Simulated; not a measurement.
# Thickness series of a HfB2/SiC/TaN junction

Wanted: T(E), the conductance and its decay constant for HfB2/SiC/TaN. The lower electrode is HfB2 AlB2(0001), the upper one TaN rock salt(111); the barrier is SiC zinc blende(111) (whole bilayers). In the first transport cell, after relaxation, the nearest pair of electrode and barrier is B–Si at 2.95 Å, along the normal, too long for a bond, at the lower face and N–Si at 1.79 Å, along the normal, at the upper one. A gap without bonds adds to the barrier. All share a net of side 3.097 Å, which strains the lower electrode by -1.7 %, the upper one by -0.9 % and the barrier by +0.0 %, against typed lattice constants near PBE's. The first steps treat the bulk electrodes alone.

Calculated with an electronic-structure code; PBE DFT, plane waves, PAW files, in the first sound run; inputs show where later runs differ.

## (1) Set-up

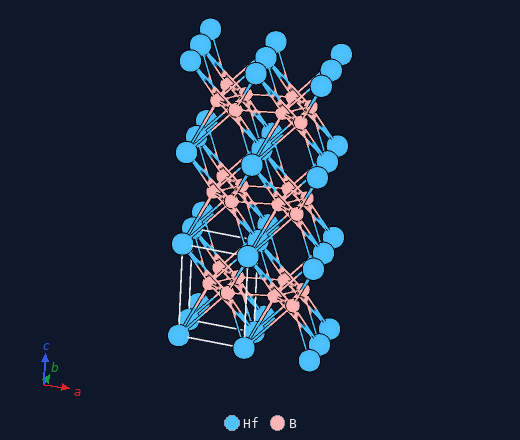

The starting structure, seen from a free direction (hafnium blue, boron pink). 2×2×3 cells are drawn. Some periodic images of atoms are drawn too.

## (2) Layer spacing of the electrode, 3 atoms, electrode HfB2 AlB2(0001)

The electrode is held to the junction's net and relaxed along the normal; its spacing is used for the ideal lead layers.

The input, input.yaml:

```yaml
crystal:
  lattice:
    - [3.097, 0.0, 0.0]
    - [-1.5485, 2.6820806755, 0.0]
    - [0.0, 0.0, 3.5311044444]
  atoms:
    - { symbol: Hf, position: [0.0, 0.0, 0.0] }
    - { symbol: B, position: [0.3333333333, 0.6666666667, 0.5] }
    - { symbol: B, position: [0.6666666667, 0.3333333333, 0.5] }
kpoints:
  mp_grid: { grid: [12, 12, 9] }
scf:
  occupations: { method: fermi_dirac, width: 0.1 }
  max_iter: 150
hamiltonian:
  xc: pbe
relax:
  f_tol: 0.01
  max_steps: 40
  cell: { fix: [a, b, angles] }
```

The run is started by

```sh
$ dft run input.yaml --threads 4 --pin off --max-ram 10240MiB --backend cpu --events-out ev --progress --plain --runs-dir out
```

Numbers of over 12 decimals in the logs are rounded to 6 here.

Output:

```text
Engine: dft, aarch64-unknown-linux-gnu
Pseudopotentials: kind: paw
Pseudopotential: Hf, paw, valence charge 26, recommended cutoff 420 eV (normal), Hf.paw
Pseudopotential: B, paw, valence charge 3, recommended cutoff 420 eV (normal), B.paw
Functional definition: PBE
  parameter kappa = 0.804
  parameter beta = 0.066725
  exchange = pbe_x(kappa = kappa, mu = beta*pi^2/3)
  correlation = pbe_c(beta = beta)
Crystal: 3 atoms, lattice volume = 29.331 Å³
Basis set: ecut = 420 eV, 563 PW (Γ), exchange–correlation on 48×48×48 points (8 copies of the dense FFT grid, shifted against one another)
Bands: 20, of which v1, the nominal top of the filled ones, is band 16 counted from 1 (15 counted from 0)
Symmetry: 24 space group operations
Space group: P6/mmm (ITA 191), of the structure as read, at distance tolerance 3.1e-5 Å
k-points: 95 of 1296
Non-local potential: Hf, projectors of the file, l = 0: 3, l = 1: 2, l = 2: 2, l = 3: 3
Non-local potential: B, projectors of the file, l = 0: 2, l = 1: 2, l = 2: 1
PAW form: soft (Blöchl's): semilocal exchange-correlation on the pseudo side does not see the compensation charge
PAW one-centre angular grid: Hf, 590 points (default); XC on 64 Gauss nodes
PAW one-centre angular grid: B, 110 points (default); XC on 64 Gauss nodes
Initial density: superposition of atomic densities (neutral atoms: chi_scale 0, normalization atom), corrected by the library's trained network
Initial wavefunctions: pseudopotential atomic-orbital guess
Functional: x = pbe(κ = 0.804, μ = 0.219515), c = pbe(β = 0.066725)
SCF iter   1: F=—  HF=-16036.194307 eV  |F-HF|=—  |Δ(HF+E_count)|=         —  Δρ=1.67e-3  dr2=8.43e-4  ethr=1.77e-3  ⟨swp⟩=4.1  Hψ=7457  notcnv=0
preconditioner: auto → none  [metal: Δε(μ)=0.072 eV  Ē_g=17.498 eV  σ=0.100 eV  W_gap=0.18  n_scr=8 (ndim 8)  ℏωp=37.6 eV  f_vac=0.000  D(μ)=0.23/eV (n_scr^D=0)  sad-step TF]
SCF iter   2: F=—  HF=-16036.194114 eV  |F-HF|=—  |Δ(HF+E_count)|=   1.93e-4  Δρ=9.89e-4  dr2=3.67e-4  ethr=2.64e-6  ⟨swp⟩=2.6  Hψ=4090  notcnv=0
SCF iter   3: F=—  HF=-16036.194100 eV  |F-HF|=—  |Δ(HF+E_count)|=   1.37e-5  Δρ=6.32e-4  dr2=2.02e-4  ethr=1.15e-6  ⟨swp⟩=2.0  Hψ=3274  notcnv=0
SCF iter   4: F=—  HF=-16036.194002 eV  |F-HF|=—  |Δ(HF+E_count)|=   9.81e-5  Δρ=9.19e-5  dr2=2.42e-6  ethr=6.32e-7  ⟨swp⟩=2.0  Hψ=3337  notcnv=0
SCF iter   5: F=—  HF=-16036.194018 eV  |F-HF|=—  |Δ(HF+E_count)|=   1.52e-5  Δρ=1.65e-5  dr2=4.24e-8  ethr=7.58e-9  ⟨swp⟩=2.4  Hψ=3219  notcnv=0
SCF iter   6: F=-16036.194018 eV  HF=-16036.194018 eV  |F-HF|=1.46e-9  |Δ(HF+E_count)|=   9.35e-9  Δρ=2.99e-6  dr2=2.30e-9  ethr=1.32e-10  ⟨swp⟩=2.7  Hψ=7126  notcnv=0
SCF 1 converged in 6 iterations: F = -16036.194018 eV  dr2 = 2.30e-9
  greatest PAW one-centre occupation: 0.998 electrons in one spin orbital (limit 2), on the Hf atom at site 0 (counted from 0), in its partial waves of l = 0
relax step   1: F+E_penalty+E_count = -16036.19401761 eV  Δ(F+E_penalty+E_count) = +0.000e0 eV  max|allowed force component| = 1.727e-16 eV/Å  Δτ_max = 0.0000 Å  P = +5.450 GPa  Ω = 29.331 Å³  fix = [a, b, alpha, beta, gamma]  reactions: a +9.146, b +9.146 GPa  (6 SCF iters, dr2 threshold 1.00e-7 eV, accepted)
Crystal: 3 atoms, lattice volume = 29.126 Å³
Initial density: handed on by an earlier stage of this run
Initial wavefunctions: those handed on with the density
iter 1 solved again at ethr=7.36e-7 eV; its pass at ethr=3.10e-3 eV (dr2=2.35e-4 eV) is discarded
SCF iter   1: F=—  HF=-16036.194701 eV  |F-HF|=—  |Δ(HF+E_count)|=         —  Δρ=8.37e-4  dr2=2.59e-4  ethr=7.36e-7  ⟨swp⟩=2.2  Hψ=10510  notcnv=0
preconditioner: auto → none  [metal: Δε(μ)=0.088 eV  Ē_g=17.523 eV  σ=0.100 eV  W_gap=0.22  n_scr=8 (ndim 8)  ℏωp=37.7 eV  f_vac=0.000  D(μ)=0.22/eV (n_scr^D=0)]
SCF iter   2: F=—  HF=-16036.194651 eV  |F-HF|=—  |Δ(HF+E_count)|=   5.00e-5  Δρ=3.73e-4  dr2=4.77e-5  ethr=7.36e-7  ⟨swp⟩=2.0  Hψ=3359  notcnv=0
SCF iter   3: F=—  HF=-16036.194638 eV  |F-HF|=—  |Δ(HF+E_count)|=   1.36e-5  Δρ=1.84e-4  dr2=4.46e-6  ethr=1.49e-7  ⟨swp⟩=2.0  Hψ=3049  notcnv=0
SCF iter   4: F=—  HF=-16036.194638 eV  |F-HF|=—  |Δ(HF+E_count)|=   7.47e-8  Δρ=5.65e-5  dr2=4.69e-7  ethr=1.39e-8  ⟨swp⟩=2.0  Hψ=3349  notcnv=0
SCF iter   5: F=-16036.194638 eV  HF=-16036.194638 eV  |F-HF|=5.28e-9  |Δ(HF+E_count)|=   6.77e-8  Δρ=1.15e-5  dr2=9.49e-9  ethr=9.37e-10  ⟨swp⟩=4.2  Hψ=6849  notcnv=0
SCF 2 converged in 5 iterations: F = -16036.194638 eV  dr2 = 9.49e-9
relax step   2: F+E_penalty+E_count = -16036.19463777 eV  Δ(F+E_penalty+E_count) = -6.202e-4 eV  max|allowed force component| = 1.604e-16 eV/Å  Δτ_max = 0.0000 Å  P = +7.174 GPa  Ω = 29.126 Å³  energy of the carried Pulay correction = +2.335e-4 eV  fix = [a, b, alpha, beta, gamma]  reactions: a +10.082, b +10.082 GPa  (5 SCF iters, dr2 threshold 3.00e-7 eV, accepted)
Crystal: 3 atoms, lattice volume = 29.210 Å³
iter 1 solved again at ethr=1.26e-7 eV; its pass at ethr=3.10e-3 eV (dr2=4.03e-5 eV) is discarded
SCF iter   1: F=—  HF=-16036.194895 eV  |F-HF|=—  |Δ(HF+E_count)|=         —  Δρ=3.44e-4  dr2=4.52e-5  ethr=1.26e-7  ⟨swp⟩=2.2  Hψ=10224  notcnv=0
preconditioner: auto → none  [metal: Δε(μ)=0.083 eV  Ē_g=17.524 eV  σ=0.100 eV  W_gap=0.20  n_scr=8 (ndim 8)  ℏωp=37.6 eV  f_vac=0.000  D(μ)=0.22/eV (n_scr^D=0)]
SCF iter   2: F=—  HF=-16036.194897 eV  |F-HF|=—  |Δ(HF+E_count)|=   1.74e-6  Δρ=1.52e-4  dr2=8.23e-6  ethr=1.26e-7  ⟨swp⟩=2.0  Hψ=3336  notcnv=0
SCF iter   3: F=—  HF=-16036.194895 eV  |F-HF|=—  |Δ(HF+E_count)|=   2.41e-6  Δρ=7.44e-5  dr2=7.49e-7  ethr=2.57e-8  ⟨swp⟩=2.0  Hψ=3049  notcnv=0
SCF iter   4: F=-16036.194895 eV  HF=-16036.194895 eV  |F-HF|=4.93e-8  |Δ(HF+E_count)|=   5.16e-8  Δρ=2.25e-5  dr2=7.31e-8  ethr=9.37e-10  ⟨swp⟩=4.1  Hψ=6886  notcnv=0
SCF 3 converged in 4 iterations: F = -16036.194895 eV  dr2 = 7.31e-8
relax step   3: F+E_penalty+E_count = -16036.19489451 eV  Δ(F+E_penalty+E_count) = -2.567e-4 eV  max|allowed force component| = 1.110e-16 eV/Å  Δτ_max = 0.0000 Å  P = +6.455 GPa  Ω = 29.210 Å³  energy of the carried Pulay correction = +1.370e-4 eV  fix = [a, b, alpha, beta, gamma]  reactions: a +9.690, b +9.690 GPa  (4 SCF iters, dr2 threshold 3.00e-7 eV, accepted)
Initial wavefunctions: pseudopotential atomic-orbital guess (no wavefunctions were taken with the density)
iter 1 solved again at ethr=6.71e-9 eV; its pass at ethr=3.10e-3 eV (dr2=2.15e-6 eV) is discarded
SCF iter   1: F=—  HF=-16036.194761 eV  |F-HF|=—  |Δ(HF+E_count)|=         —  Δρ=2.30e-5  dr2=7.41e-8  ethr=6.71e-9  ⟨swp⟩=3.6  Hψ=13398  notcnv=0
preconditioner: auto → none  [metal: Δε(μ)=0.081 eV  Ē_g=17.521 eV  σ=0.100 eV  W_gap=0.20  n_scr=8 (ndim 8)  ℏωp=37.6 eV  f_vac=0.000  D(μ)=0.23/eV (n_scr^D=0)]
SCF iter   2: F=—  HF=-16036.194774 eV  |F-HF|=—  |Δ(HF+E_count)|=   1.32e-5  Δρ=1.03e-5  dr2=1.04e-8  ethr=2.32e-10  ⟨swp⟩=2.0  Hψ=3056  notcnv=0
SCF iter   3: F=—  HF=-16036.194774 eV  |F-HF|=—  |Δ(HF+E_count)|=   8.99e-9  Δρ=3.71e-6  dr2=2.26e-9  ethr=3.27e-11  ⟨swp⟩=2.0  Hψ=3385  notcnv=0
SCF iter   4: F=—  HF=-16036.194774 eV  |F-HF|=—  |Δ(HF+E_count)|=  5.46e-10  Δρ=4.56e-7  dr2=7.73e-11  ethr=7.08e-12  ⟨swp⟩=2.0  Hψ=3304  notcnv=0
SCF iter   5: F=—  HF=-16036.194774 eV  |F-HF|=—  |Δ(HF+E_count)|=  4.00e-11  Δρ=3.55e-7  dr2=4.52e-11  ethr=1.00e-12  ⟨swp⟩=5.9  Hψ=9175  notcnv=0
SCF iter   6: F=-16036.194774 eV  HF=-16036.194774 eV  |F-HF|=3.64e-12  |Δ(HF+E_count)|=  1.82e-11  Δρ=8.12e-8  dr2=1.76e-12  ethr=1.00e-12  ⟨swp⟩=5.1  Hψ=8233  notcnv=0
SCF 4 converged in 6 iterations: F = -16036.194774 eV  dr2 = 1.76e-12
relax step   4: F+E_penalty+E_count = -16036.19477418 eV  Δ(F+E_penalty+E_count) = +1.203e-4 eV  max|allowed force component| = 1.542e-16 eV/Å  Δτ_max = 0.0000 Å  P = +6.449 GPa  Ω = 29.210 Å³  fix = [a, b, alpha, beta, gamma]  reactions: a +9.687, b +9.687 GPa  stress off target by 2.78e-2 GPa on what of the cell is left free  SCF on the basis re-selected at this cell (its energy is not comparable with the rows above)  (6 SCF iters)
basis re-selected at this cell: Δ(F+E_penalty+E_count) = +1.203e-4 eV, ΔP = -0.006 GPa vs the last step (what re-selecting the basis moved, of the pressure what is left beyond the Pulay correction that the steps carried, after the strain that the cell walked since its last selection, with what the two solves' SCF thresholds leave and, on support functions, any second-order correction that the steps lacked; it is no m [...]
SCF converged after 6 iterations
Free energy (F): -16036.194774 eV
Harris-Foulkes:  -16036.194774 eV  (|F-HF|=3.64e-12)
Internal energy: -16036.187221 eV  (E = F + TS)
E sigma→0 (E₀):  -16036.190998 eV
Entropy (-TS):   -0.007553 eV (-2.518 meV/atom)
Fermi energy:    20.940467 eV
--- Per-component energies (eV) ---
  E_band       = 140.182577
  E_kinetic    = 527.978050
  E_local      = -5243.491839  (includes V_loc(G=0)·N_el)
  E_nonlocal   = -1221.532377
  E_hartree    = 2504.340353
  E_xc         = -367.690817
  E_vxc        = -347.179133  (∫ρ·V_xc dr)
  E_paw        = -7085.746339  (= ΣΔE_a)
  E_vpaw       = 1415.727086  (= ΣTr[D̂ρ^β])
  E_aug_tail   = -0.000007  (compensation charges beyond the density's cutoff)
  E_ewald      = -5150.044244
  E_smearing   = -0.007553  (= −TS)
  E_closure    = -0.000000  (closes the sum)
  Σ components = -16036.194774   (vs F -16036.194774, Δ=0.00e0)
--- Forces (eV/Å), atoms counted from 1 ---
  atom   1  Hf    -0.00000000     0.00000000     0.00000000
  atom   2  B     -0.00000000     0.00000000    -0.00000000
  atom   3  B      0.00000000    -0.00000000     0.00000000
  max |Σ_I F_I| component: 3.70e-17 eV/Å
--- Stress (GPa, compression-positive) ---
        9.687099       0.000000      -0.000000
        0.000000       9.687099      -0.000000
       -0.000000      -0.000000      -0.027822
  P = ⅓ Tr σ = 6.4488 GPa (64.488 kbar)
--- Relaxed structure (3 steps of the walk, 3 accepted, 1 SCFs on fresh bases) ---
  F+E_penalty+E_count = -16036.19477418 eV   max|allowed force component| = 1.542e-16 eV/Å   (the final SCF, on the basis selected at the relaxed cell)
  cell:  # Å, volume = 29.2101 Å³
    - [3.097000, 0, 0]
    - [-1.548500, 2.682081, 0]
    - [0, 0, 3.516582]
  atoms:
    - { symbol: Hf, position: [0, 0, 0] }
    - { symbol: B, position: [0.333333, 0.666667, 0.500000] }
    - { symbol: B, position: [0.666667, 0.333333, 0.500000] }
```

Run time: 2.5 s. Hardware: 4 threads of Arm Neoverse V2, shared host; peak memory 0.38 GiB; 8.7 s of CPU time.

Step by step:

| step | energy less that of the first step (eV) | largest force component (eV/Å) | pressure (GPa) | volume (Å³) |
| --- | --- | --- | --- | --- |
| 1 | 0.0000 | 0.0000 | 5.45 | 29.33 |
| 2 | -0.0006 | 0.0000 | 7.17 | 29.13 |
| 3 | -0.0009 | 0.0000 | 6.45 | 29.21 |
| 4* | -0.0008 | 0.0000 | 6.45 | 29.21 |

Relaxation steps marked * repeat the geometry before them on a plane-wave basis chosen anew for their cell, so energy and pressure can jump there.

Forces are held to the 24 operations that the run works with; a distortion that breaks them can't arise in this run.

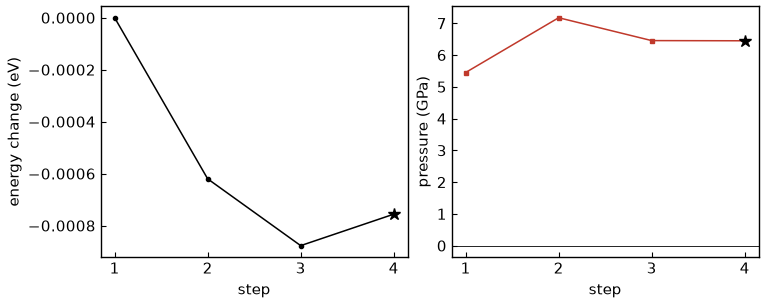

Energy and pressure along the relaxation. Stars mark steps on a basis chosen anew.

| conventional cell, symmetrised | before | after | change |
| --- | --- | --- | --- |
| a (Å) | 3.097 | 3.097 | -0.0 % |
| b (Å) | 3.097 | 3.097 | -0.0 % |
| c (Å) | 3.531 | 3.517 | -0.4 % |
| volume (Å³/atom) | 9.78 | 9.74 | -0.4 % |

Final coordinates:

```cif
data_structure
_symmetry_space_group_name_H-M 'P 1'
_symmetry_Int_Tables_number 1
_cell_length_a 3.0970
_cell_length_b 3.0970
_cell_length_c 3.5166
_cell_angle_alpha 90.000
_cell_angle_beta 90.000
_cell_angle_gamma 120.000
_cell_volume 29.21
loop_
_atom_site_label
_atom_site_type_symbol
_atom_site_fract_x
_atom_site_fract_y
_atom_site_fract_z
_atom_site_occupancy
Hf1 Hf 0.00000 0.00000 0.00000 1
B2 B 0.33333 0.66667 0.50000 1
B3 B 0.66667 0.33333 0.50000 1
```

This step gave:

```
free energy  : -16036.1948 eV
Fermi energy : 20.94 eV
pressure     : 6.449 GPa
```

[end of part 1 of 8]

[Logs are printed without paths, hosts, clocks, repeated set-up lines and the standing remarks that a program may print on its own settings, such as how far it seeks lower states.]

[Hosts, paths, dates, database ids (printed as entryN), source tags and the programs' standing remarks are cut or masked in the printed files.]
